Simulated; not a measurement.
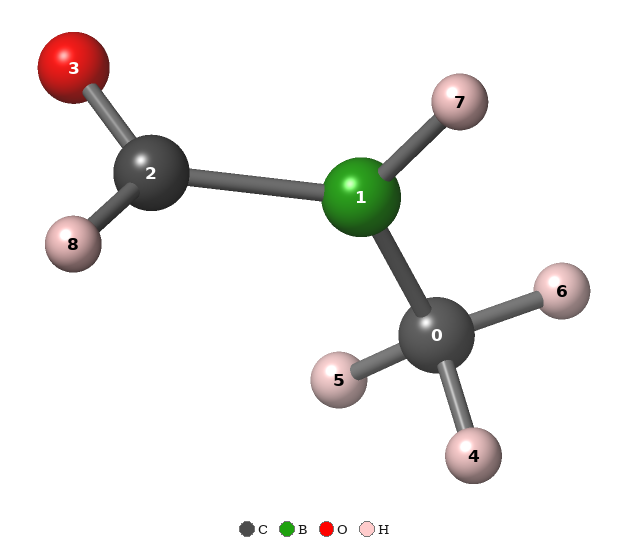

The picture shows the input geometry. Atoms are numbered from 0, in the order of the input.

Input:

```yaml
crystal:
  periodic: [false, false, false]
  atoms:
    - {symbol: C, position_ang: [-0.548817, 0.782712, -0.754731]}
    - {symbol: B, position_ang: [0.359588, -0.387114, -0.297879]}
    - {symbol: C, position_ang: [0.503654, -0.778704, 1.219197]}
    - {symbol: O, position_ang: [1.342807, -0.176487, 1.857400]}
    - {symbol: H, position_ang: [-1.489092, 0.306931, -1.079402]}
    - {symbol: H, position_ang: [-0.809611, 1.491869, 0.032488]}
    - {symbol: H, position_ang: [-0.170591, 1.313755, -1.630251]}
    - {symbol: H, position_ang: [1.001598, -1.026062, -1.083635]}
    - {symbol: H, position_ang: [-0.101037, -1.573200, 1.719714]}
basis:
  gaussian: {orbitals: def2-SVP}
hamiltonian: {xc: {name: PBE}}
md: {timestep: 0.5 fs, n_steps: 30, ensemble: nvt_nose_hoover, temperature: 500, initial_velocities: maxwell_boltzmann, seed: 672}
```

It was started with:

```sh
dft run in.yaml --threads 2 --pin off --events-out ev --progress --plain --max-ram 4352MiB
```

Result (its end):

```
mean field -4867.74973881 eV, -178.8865034219 hartree, gradient 2.4e-5 eV, S^2 0.000000; 1 other end points of the search recorded, 0 dependent functions left out
the calculation of the forces begins
reference -4867.74976811 eV, -178.8865044988 hartree; 15, 15 occupied and 66, 66 virtual orbitals, 903 factors
md step    30: t =    15.00 fs  T =   385.4 K  F+E_penalty+E_count = -4867.74973881 eV  E_kin = 0.348692 eV  conserved = -4867.40291053 eV  (29 SCF iters)
Total energy: -4867.74976811 eV, -178.8865044988 hartree
Atom 0 at    -0.571737     0.807393    -0.740825 Å, force     1.441713    -1.503633    -0.872875 eV/Å
Atom 1 at     0.413848    -0.406025    -0.274602 Å, force    -1.374936     1.245931     0.729040 eV/Å
Atom 2 at     0.439306    -0.812151     1.254673 Å, force     1.604248     1.751269     0.287352 eV/Å
Atom 3 at     1.378394    -0.171756     1.804202 Å, force    -1.180933    -0.968199    -1.008807 eV/Å
Atom 4 at    -1.305953     0.240217    -1.357971 Å, force    -0.320923    -0.101813     0.098866 eV/Å
Atom 5 at    -1.089170     1.386841     0.005190 Å, force    -0.427705     0.427893     0.740365 eV/Å
Atom 6 at    -0.120706     1.463284    -1.517791 Å, force     0.163272     0.066028     0.245331 eV/Å
Atom 7 at     1.101066    -0.967074    -1.058016 Å, force     0.546904    -0.311394    -0.503022 eV/Å
Atom 8 at    -0.260847    -1.377800     1.893813 Å, force    -0.451642    -0.606083     0.283750 eV/Å
Dipole moment:    -0.414958    -0.130897    -0.231004 e Å
```

Self-consistency was reached.

Cost: the run behind this (9 atoms in its input) took 86 s of wall time on 2 threads of AMD EPYC 7571. The host was shared with other jobs. The program was a development build.
